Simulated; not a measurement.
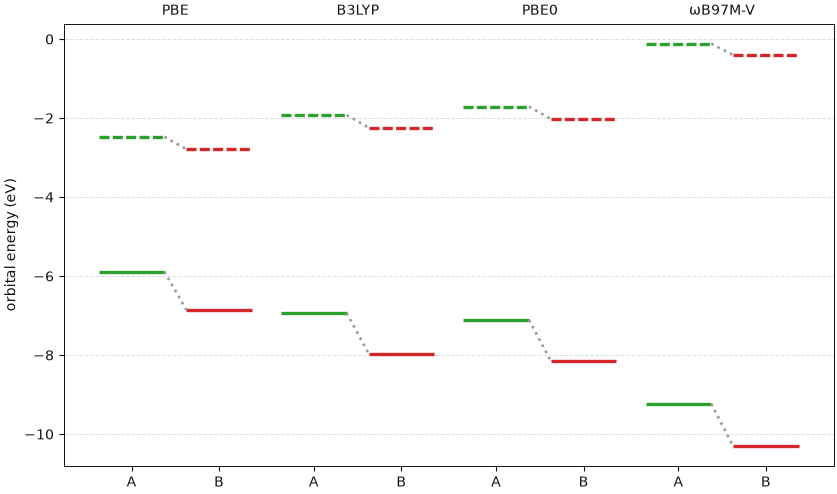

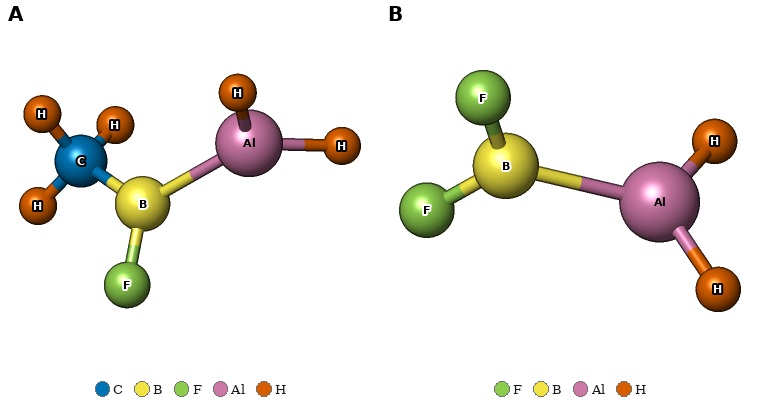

One change: A, CH₅AlBF (SMILES C[B](F)[AlH2]), becomes B, AlBH₂F₂ (SMILES F[B](F)[AlH2]). CH₃ on B is replaced by F. HOMO (solid) and LUMO (dashed) computed in def2-TZVPP at PBE0-D4/def2-TZVP geometries, both minima by their frequencies, gas phase.

What does the change do to HOMO and LUMO?

PBE: the HOMO falls by 0.97 eV, the LUMO falls by 0.31 eV, and the separation goes from 3.41 to 4.07 eV. B3LYP: the HOMO falls by 1.03 eV, the LUMO falls by 0.32 eV, and the separation goes from 5.01 to 5.72 eV. PBE0: the HOMO falls by 1.05 eV, the LUMO falls by 0.31 eV, and the separation goes from 5.40 to 6.13 eV. ωB97M-V: the HOMO falls by 1.07 eV, the LUMO falls by 0.29 eV, and the separation goes from 9.12 to 9.90 eV.

Do the functionals agree on the effect?

They agree on the direction for both levels; the HOMO shift lies between −1.07 and −0.97 eV and the LUMO shift between −0.32 and −0.29 eV, while the separations themselves differ by up to 5.8 eV between functionals.
